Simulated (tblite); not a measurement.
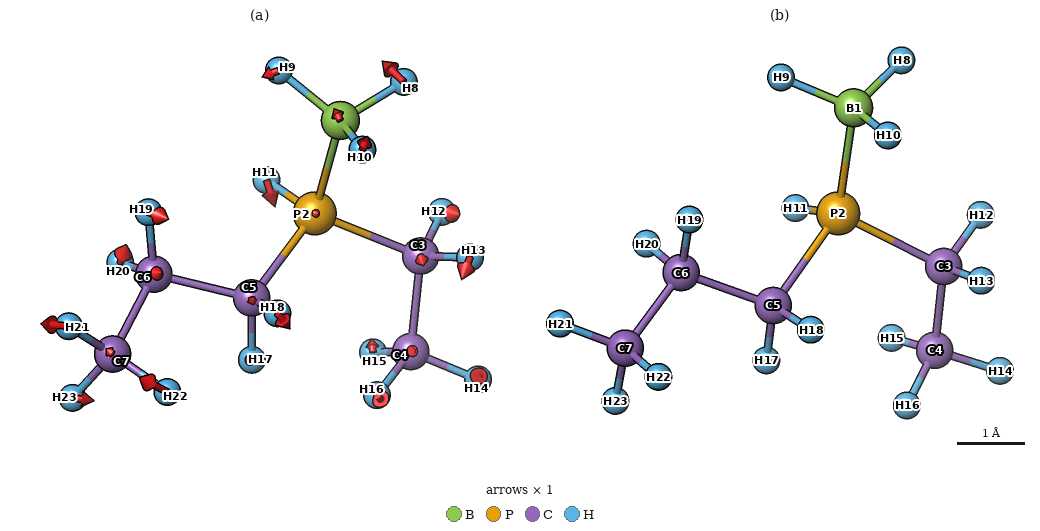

The structure of C$_{5}$H$_{16}$BP before (left) and after (right) a relaxation, at one scale. The red arrows give the displacements, at their true length.

A ball-and-stick model, seen at a tilt.

Method: GFN2-xTB geometry optimisation, gas phase (tblite 0.8.0). 

**Describe what moved and what it gained.**

Over 112 geometry steps the energy falls by 82.8 kJ/mol. H22 moves most after the best rigid fit: 0.66 Å. By element the largest moves are H 0.66 Å, C 0.25 Å, B 0.23 Å, P 0.10 Å. Near-neighbour distances that change, for instance: P2–C3 1.806 → 1.842 Å, C3–H12 1.116 → 1.094 Å, C4–H15 1.105 → 1.088 Å, B1–P2 1.900 → 1.914 Å. Bond angles that change, for instance: C5–P2–H11 111.2° → 99.1°, B1–P2–C5 107.5° → 117.3°, B1–P2–H11 110.5° → 119.9°. Among other motions, groups turn about C6–C7 by about 40°, P2–C5 by about 20°. Cost: 0.83 s on 1 thread of Intel(R) Xeon(R) Platinum 8488C, with other jobs on the host.
